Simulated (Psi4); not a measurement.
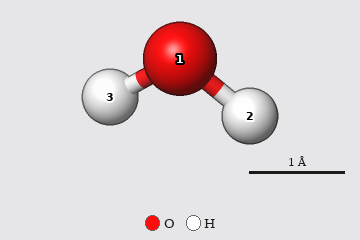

Figure 1. The input geometry (ball-and-stick view, seen at a tilt; atoms are numbered from 1 in the order of the input).

**Run report: H$_{2}$O, property calculation**

- system: H$_{2}$O
- method: wB97X-D/pcseg-2, RKS (Psi4 1.11)

The geometry comes from this level: PBE0-D4/def2-TZVP.

Input (calc.dat)
```
memory 1600 MB

molecule {
  0 1
  O     -0.302700     0.200200    -0.140600
  H      0.466500     0.548400     0.315300
  H     -0.163800    -0.748600    -0.174700
  symmetry c1
}

set basis pcseg-2
set puream true
set scf_type pk
set dft_radial_points 99
set dft_spherical_points 590

e, wfn = energy("wb97x-d", return_wfn=True)
oeprop(wfn, "DIPOLE", "QUADRUPOLE", "MULLIKEN_CHARGES", "LOWDIN_CHARGES", title="WB97X-D")
```

Launched with:
```bash
psi4 -i calc.dat -o calc.out -n 1
```

Log
```
Psi4 1.11 release

   => Loading Basis Set <=

    Name: PCSEG-2
    Role: ORBITAL
    Keyword: BASIS

   => WB97X-D: Empirical Dispersion <=

    Chai and Head-Gordon Dispersion Correction

        s6 =       1.000000

         ---------------------------------------------------------
                                   SCF
                              RKS Reference
                        1 Threads,   1525 MiB Core
         ---------------------------------------------------------

  ==> Geometry <==

    Molecular point group: c1
    Full point group: Cs

    Geometry (in Angstrom), charge = 0, multiplicity = 1:

       Center              X                  Y                   Z               Mass
    ------------   -----------------  -----------------  -----------------  -----------------
         O           -0.055925643038     0.033779815022    -0.000000000000    15.994914619570
         H            0.837534416035     0.383759547066     0.000000000000     1.007825032230
         H            0.050046123072    -0.919869724792    -0.000000000000     1.007825032230

  Running in c1 symmetry.

  Rotational constants: A =     27.63130  B =     14.42217  C =      9.47611 [cm^-1]
  Rotational constants: A = 828365.51350  B = 432365.83576  C = 284086.65158 [MHz]
  Nuclear repulsion =    9.171300754468179

  Charge       = 0
  Multiplicity = 1
  Electrons    = 10
  Nalpha       = 5
  Nbeta        = 5

  ==> Algorithm <==

  SCF Algorithm Type is PK.
  DIIS enabled.
  MOM disabled.
  Fractional occupation disabled.
  Guess Type is SAD.
  Energy threshold   = 1.00e-06
  Density threshold  = 1.00e-06
  Integral threshold = 1.00e-12

  ==> Primary Basis <==

  Basis Set: PCSEG-2
    Blend: PCSEG-2
    Number of shells: 22
    Number of basis functions: 58
    Number of Cartesian functions: 65
    Spherical Harmonics?: true
    Max angular momentum: 3

  ==> DFT Potential <==

   => LibXC <=

    Version 7.1.2

   => Composite Functional: WB97X-D <=

    wB97X-D Hyb-GGA Exchange-Correlation Functional

    Deriv               =              1
    GGA                 =           TRUE
    Meta                =          FALSE

    Exchange Hybrid     =           TRUE
    MP2 Hybrid          =          FALSE

   => Exchange-Correlation Functionals <=

    1.0000   wB97X-D range-separated functional

   => Exact (HF) Exchange <=

    0.7780            HF,LR [omega = 0.2000]
    0.2220               HF

   => LibXC Density Thresholds  <==

    XC_HYB_GGA_XC_WB97X_D:  1.00E-14

   => Molecular Quadrature <=

    Radial Scheme          =       TREUTLER
    Pruning Scheme         =           NONE
    Nuclear Scheme         =       TREUTLER

    Blocking Scheme        =         OCTREE
    BS radius alpha        =              1
    Pruning alpha          =              1
    Radial Points          =             99
    Spherical Points       =            590
    Total Points           =         170790
    Total Blocks           =           1314
    Max Points             =            256
    Max Functions          =             58
    Weights Tolerance      =       1.00E-15

  ==> Integral Setup <==

  Using in-core PK algorithm.
   Calculation information:
      Number of atoms:                   3
      Number of AO shells:              22
      Number of primitives:             38
      Number of atomic orbitals:        65
      Number of basis functions:        58

      Integral cutoff                 1.00e-12
      Number of threads:                 1

  Performing in-core PK
  Using 4393848 doubles for integral storage.
  We computed 32131 shell quartets total.
  Whereas there are 32131 unique shell quartets.

  Computing range-separated integrals for PK
  We computed 32131 wK shell quartets total.
  Whereas there are 32131 wK unique shell quartets.

  ==> DiskJK: Disk-Based J/K Matrices <==

    J tasked:                  Yes
    K tasked:                  Yes
    wK tasked:                 Yes
    Omega:               2.000E-01
    Memory [MiB]:              863
    Schwarz Cutoff:          1E-12

  Cached 100.0% of DFT collocation blocks in 0.275 [GiB].

  Minimum eigenvalue in the overlap matrix is 4.2224866710E-03.
  Reciprocal condition number of the overlap matrix is 7.5813107252E-04.
    Using symmetric orthogonalization.

  ==> Pre-Iterations <==

  SCF Guess: Superposition of Atomic Densities via on-the-fly atomic UHF (no occupation information).

   -------------------------
    Irrep   Nso     Nmo
   -------------------------
     A         58      58
   -------------------------
    Total      58      58
   -------------------------

  ==> Iterations <==

                        Total Energy        Delta E     RMS |[F,P]|

   @RKS iter SAD:   -75.97671132714360   -7.59767e+01   0.00000e+00
   @RKS iter   1:   -76.29684857628693   -3.20137e-01   1.11317e-02 ADIIS/DIIS
   @RKS iter   2:   -76.26227940717456    3.45692e-02   1.26372e-02 ADIIS/DIIS
   @RKS iter   3:   -76.44125355118760   -1.78974e-01   2.34747e-04 ADIIS/DIIS
   @RKS iter   4:   -76.44138105949850   -1.27508e-04   9.22632e-05 DIIS
   @RKS iter   5:   -76.44139196659114   -1.09071e-05   1.69505e-05 DIIS
   @RKS iter   6:   -76.44139236683017   -4.00239e-07   1.31135e-06 DIIS
   @RKS iter   7:   -76.44139237282448   -5.99431e-09   1.87910e-07 DIIS
  Energy and wave function converged.

  ==> Post-Iterations <==

   Electrons on quadrature grid:
      Ntotal   =    9.9999999939 ; deviation = -6.056e-09

    Orbital Energies [Eh]
    ---------------------

    Doubly Occupied:

       1A    -19.248436     2A     -1.114489     3A     -0.622766
       4A     -0.479144     5A     -0.404106

    Virtual:

       6A      0.081730     7A      0.138369     8A      0.362673
       9A      0.383391    10A      0.423357    11A      0.434333
      12A      0.537416    13A      0.625367    14A      0.791343
      15A      0.847455    16A      0.952901    17A      1.132257
      18A      1.257448    19A      1.259034    20A      1.503574
      21A      1.556543    22A      1.851975    23A      1.916824
      24A      1.953556    25A      2.139144    26A      2.189103
      27A      2.388074    28A      2.777837    29A      3.456344
      30A      3.481608    31A      3.585650    32A      3.657187
      33A      3.793560    34A      3.877708    35A      3.938273
      36A      3.939550    37A      4.135656    38A      4.162263
      39A      4.380266    40A      4.460168    41A      4.551625
      42A      4.588369    43A      4.732016    44A      4.906526
      45A      4.976260    46A      5.052989    47A      5.109952
      48A      6.042192    49A      6.084382    50A      6.169947
      51A      6.260645    52A      6.312495    53A      6.390863
      54A      6.441084    55A      6.910468    56A      7.029899
      57A      7.489157    58A      7.695121

    Final Occupation by Irrep:
              A
    DOCC [     5 ]
    NA   [     5 ]
    NB   [     5 ]

  @RKS Final Energy:   -76.44139237282448

   => Energetics <=

    Nuclear Repulsion Energy =              9.1713007544681791
    One-Electron Energy =                -123.0839978838718878
    Two-Electron Energy =                  43.9562379658854923
    DFT Exchange-Correlation Energy =      -6.4849054860037345
    Empirical Dispersion Energy =          -0.0000277233025090
    VV10 Nonlocal Energy =                  0.0000000000000000
    Total Energy =                        -76.4413923728244669

Computation Completed

Properties will be evaluated at   0.000000,   0.000000,   0.000000 [a0]

Properties computed using the SCF density matrix

 Multipole Moments:

 ------------------------------------------------------------------------------------
     Multipole            Electronic (a.u.)      Nuclear  (a.u.)        Total (a.u.)
 ------------------------------------------------------------------------------------

 L = 1.  Multiply by 2.5417464519 to convert [e a0] to [Debye]
 Dipole X            :         -0.1573768            0.8318109            0.6744342
 Dipole Y            :          0.0950459           -0.5024246           -0.4073788
 Dipole Z            :         -0.0000000            0.0000000           -0.0000000
 Magnitude           :                                                    0.7879206

 ------------------------------------------------------------------------------------

	total time  =          4 seconds =       0.07 minutes

Properties will be evaluated at   0.000000,   0.000000,   0.000000 [a0]

Properties computed using the WB97X-D density matrix

 Multipole Moments:

 ------------------------------------------------------------------------------------
     Multipole            Electronic (a.u.)      Nuclear  (a.u.)        Total (a.u.)
 ------------------------------------------------------------------------------------

 L = 1.  Multiply by 2.5417464519 to convert [e a0] to [Debye]
 Dipole X            :         -0.1573768            0.8318109            0.6744342
 Dipole Y            :          0.0950459           -0.5024246           -0.4073788
 Dipole Z            :         -0.0000000            0.0000000           -0.0000000
 Magnitude           :                                                    0.7879206

 L = 2.  Multiply by 1.3450342976 to convert [e a0^2] to [Debye ang]
 Quadrupole XX       :         -6.7961731            2.6032703           -4.1929028
 Quadrupole XY       :         -0.3363675            0.9294148            0.5930473
 Quadrupole XZ       :         -0.0000000            0.0000000           -0.0000000
 Quadrupole YY       :         -7.1496574            3.5802079           -3.5694496
 Quadrupole YZ       :         -0.0000000            0.0000000           -0.0000000
 Quadrupole ZZ       :         -5.6267155            0.0000000           -5.6267155
 Traceless XX        :         -0.2719911            0.5421109            0.2701198
 Traceless YY        :         -0.6254754            1.5190485            0.8935731
 Traceless ZZ        :          0.8974665           -2.0611594           -1.1636929

 ------------------------------------------------------------------------------------
  Mulliken Charges: (a.u.)
   Center  Symbol    Alpha    Beta     Spin     Total
       1     O     4.20968  4.20968  0.00000 -0.41936
       2     H     0.39515  0.39515  0.00000  0.20969
       3     H     0.39517  0.39517  0.00000  0.20967

   Total alpha =  5.00000, Total beta =  5.00000, Total charge =  0.00000

  Lowdin Charges: (a.u.)
   Center  Symbol    Alpha    Beta     Spin     Total
       1     O     3.93830  3.93830  0.00000  0.12340
       2     H     0.53084  0.53084  0.00000 -0.06167
       3     H     0.53087  0.53087  0.00000 -0.06173

  Total alpha =  5.00000, Total beta =  5.00000, Total charge =  0.00000

    Psi4 run time: 0:00:04.44
```

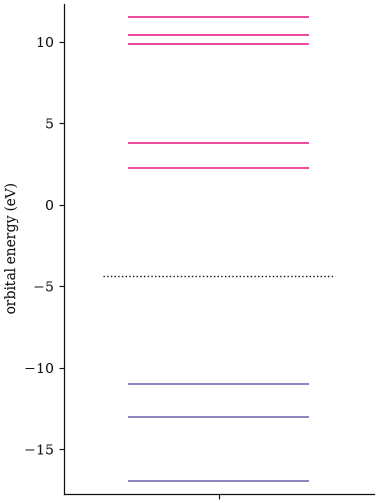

Figure 2. Orbital energies near the frontier; the dotted line parts filled from empty levels, and levels within 0.02 eV of each other stand side by side. Highest filled −11.00 eV, lowest empty 2.22 eV, 13.22 eV apart.

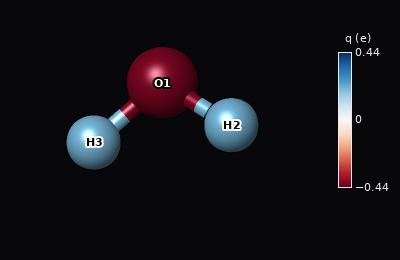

Figure 3. Mulliken charges, as the colour of each atom (ball-and-stick view, seen at an oblique angle; atoms are numbered from 1 in the order of the input). By element: O −0.42 and H +0.21 e.

Results in brief

```tsv
quantity	value
outcome	converged
total energy	−76.441392 hartree
dispersion energy	−0.000028 hartree
basis functions	58
HOMO	−11.00 eV
LUMO	2.22 eV
dipole moment	2.00 D
hardware	1 thread of Intel Xeon @ 2.50GHz (Skylake/Cascade Lake), 16 GiB of memory available, shared host
wall time	6 s
peak memory	0.53 GiB
```
